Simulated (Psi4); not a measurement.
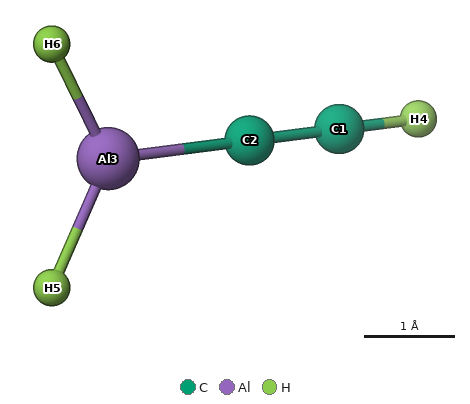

Figure 1. The input geometry (ball-and-stick view, seen at a tilt; atoms are numbered from 1 in the order of the input). Sticks mark near contacts.

## Single-point calculation of C2H3Al

System: C2H3Al, multiplicity 3, SMILES C#[C][AlH2].
Method: wB97X/def2-TZVP, UKS (Psi4 1.11).

The run did not end well. The geometry is that of the parent species in another charge or spin state. The geometry comes from this level: PBE0-D4/def2-TZVP.

**Input file (input.in)**
```
memory 2.2 GB

molecule mol {
  0 3
  C     -0.792800    -1.637600    -0.298100
  C     -0.266100    -0.564200    -0.106200
  Al     0.564800     1.124200     0.195000
  H     -1.257000    -2.583100    -0.467400
  H      1.356700     1.804700    -0.990500
  H      0.436600     1.792000     1.621000
  symmetry c1
}

set basis def2-TZVP
set reference uks
set puream true
set e_convergence 1e-09
set d_convergence 1e-06
set scf_type pk
set dft_radial_points 99
set dft_spherical_points 590
set maxiter 150
set level_shift 0.3
set level_shift_cutoff 1e-09

e_tot = energy("wb97x")
```

Hardware: 1 thread of Intel Xeon @ 2.50GHz (Skylake/Cascade Lake), 192 GiB of memory available, shared host.

Run as:
```bash
psi4 -i input.in -o input.out -n 1
```

**Output**
```
Psi4 1.11 release

   => Loading Basis Set <=

    Name: DEF2-TZVP
    Role: ORBITAL
    Keyword: BASIS

         ---------------------------------------------------------
                                   SCF
                              UKS Reference
                        1 Threads,   2098 MiB Core
         ---------------------------------------------------------

  ==> Geometry <==

    Molecular point group: c1
    Full point group: C1

    Geometry (in Angstrom), charge = 0, multiplicity = 3:

       Center              X                  Y                   Z               Mass
    ------------   -----------------  -----------------  -----------------  -----------------
         C           -0.849699708382    -1.728935539737    -0.308731906883    12.000000000000
         C           -0.322999708382    -0.655535539737    -0.116831906883    12.000000000000
         AL           0.507900291618     1.032864460263     0.184368093117    26.981538530000
         H           -1.313899708382    -2.674435539737    -0.478031906883     1.007825032230
         H            1.299800291618     1.713364460263    -1.001131906883     1.007825032230
         H            0.379700291618     1.700664460263     1.610368093117     1.007825032230

  Running in c1 symmetry.

  Rotational constants: A =      4.36348  B =      0.15968  C =      0.15404 [cm^-1]
  Rotational constants: A = 130813.91871  B =   4787.01845  C =   4618.02634 [MHz]
  Nuclear repulsion =   69.410462182866823

  Charge       = 0
  Multiplicity = 3
  Electrons    = 28
  Nalpha       = 15
  Nbeta        = 13

  ==> Algorithm <==

  SCF Algorithm Type is PK.
  DIIS enabled.
  MOM disabled.
  Fractional occupation disabled.
  Guess Type is SAD.
  Energy threshold   = 1.00e-09
  Density threshold  = 1.00e-06
  Integral threshold = 1.00e-12

  ==> Primary Basis <==

  Basis Set: DEF2-TZVP
    Blend: DEF2-TZVP
    Number of shells: 47
    Number of basis functions: 117
    Number of Cartesian functions: 132
    Spherical Harmonics?: true
    Max angular momentum: 3

  ==> DFT Potential <==

   => LibXC <=

    Version 7.1.2

   => Composite Functional: WB97X <=

    wB97X Hyb-GGA Exchange-Correlation Functional

    Deriv               =              1
    GGA                 =           TRUE
    Meta                =          FALSE

    Exchange Hybrid     =           TRUE
    MP2 Hybrid          =          FALSE

   => Exchange-Correlation Functionals <=

    1.0000   wB97X range-separated functional

   => Exact (HF) Exchange <=

    0.8423            HF,LR [omega = 0.3000]
    0.1577               HF

   => LibXC Density Thresholds  <==

    XC_HYB_GGA_XC_WB97X:  1.00E-14

   => Molecular Quadrature <=

    Radial Scheme          =       TREUTLER
    Pruning Scheme         =           NONE
    Nuclear Scheme         =       TREUTLER

    Blocking Scheme        =         OCTREE
    BS radius alpha        =              1
    Pruning alpha          =              1
    Radial Points          =             99
    Spherical Points       =            590
    Total Points           =         336031
    Total Blocks           =           2454
    Max Points             =            256
    Max Functions          =            115
    Weights Tolerance      =       1.00E-15

  ==> Integral Setup <==

  Using in-core PK algorithm.
   Calculation information:
      Number of atoms:                   6
      Number of AO shells:              47
      Number of primitives:             85
      Number of atomic orbitals:       132
      Number of basis functions:       117

      Integral cutoff                 1.00e-12
      Number of threads:                 1

  Performing in-core PK
  Using 71487468 doubles for integral storage.
  We computed 565212 shell quartets total.
  Whereas there are 636756 unique shell quartets.

  Computing range-separated integrals for PK
  We computed 565212 wK shell quartets total.
  Whereas there are 636756 wK unique shell quartets.

  ==> DiskJK: Disk-Based J/K Matrices <==

    J tasked:                  Yes
    K tasked:                  Yes
    wK tasked:                 Yes
    Omega:               3.000E-01
    Memory [MiB]:             1429
    Schwarz Cutoff:          1E-12

  Cached 14.3% of DFT collocation blocks in 0.131 [GiB].

  Minimum eigenvalue in the overlap matrix is 2.4642263459E-05.
  Reciprocal condition number of the overlap matrix is 4.0737343787E-06.
    Using symmetric orthogonalization.

  ==> Pre-Iterations <==

  SCF Guess: Superposition of Atomic Densities via on-the-fly atomic UHF (no occupation information).

   -------------------------
    Irrep   Nso     Nmo
   -------------------------
     A        117     117
   -------------------------
    Total     117     117
   -------------------------

  ==> Iterations <==

                        Total Energy        Delta E     RMS |[F,P]|

   @UKS iter SAD:  -319.22799198530089   -3.19228e+02   0.00000e+00
   @UKS iter   1:  -319.83538042562236   -6.07388e-01   6.15218e-03 ADIIS/DIIS/SHIFT
   @UKS iter   2:  -320.08587553334365   -2.50495e-01   3.41851e-03 ADIIS/DIIS/SHIFT
   @UKS iter   3:  -320.15958719086370   -7.37117e-02   1.20826e-03 ADIIS/DIIS/SHIFT
   @UKS iter   4:  -320.17464645890630   -1.50593e-02   4.30975e-04 ADIIS/DIIS/SHIFT
   @UKS iter   5:  -320.17922246869148   -4.57601e-03   2.14885e-04 ADIIS/DIIS/SHIFT
   @UKS iter   6:  -320.18122859053108   -2.00612e-03   1.56259e-04 ADIIS/DIIS/SHIFT
   @UKS iter   7:  -320.18247304803475   -1.24446e-03   1.08746e-04 ADIIS/DIIS/SHIFT
   @UKS iter   8:  -320.18326314173123   -7.90094e-04   8.24813e-05 DIIS/SHIFT
   @UKS iter   9:  -320.18376883272487   -5.05691e-04   7.31361e-05 DIIS/SHIFT
[... 89 lines of further cycles ...]
   @UKS iter  99:  -320.18042896315643   -7.69481e-04   1.09147e-04 ADIIS/DIIS/SHIFT
   @UKS iter 100:  -320.18035124943168    7.77137e-05   6.90612e-05 DIIS/SHIFT
   @UKS iter 101:  -320.17957248118512    7.78768e-04   1.52169e-04 ADIIS/DIIS/SHIFT
   @UKS iter 102:  -320.18024256805359   -6.70087e-04   5.90995e-05 DIIS/SHIFT
   @UKS iter 103:  -320.18053204083390   -2.89473e-04   5.74832e-05 DIIS/SHIFT
   @UKS iter 104:  -320.18056536356471   -3.33227e-05   6.78110e-05 DIIS/SHIFT
   @UKS iter 105:  -320.18099390719061   -4.28544e-04   5.80471e-05 DIIS/SHIFT
   @UKS iter 106:  -320.18099909118854   -5.18400e-06   6.60695e-05 DIIS/SHIFT
   @UKS iter 107:  -320.18135646983387   -3.57379e-04   5.90105e-05 DIIS/SHIFT
   @UKS iter 108:  -320.18009252562103    1.26394e-03   1.83562e-04 ADIIS/DIIS/SHIFT
```

**Outcome**

```csv
quantity,value
outcome,stopped at the time limit
wall time,7.7 min
peak memory,0.92 GiB
```

The run was cut off by its time limit, so the output is incomplete. Further notes kept with the run: occupations held by overlap or a lasting level shift; may not be the lowest state.
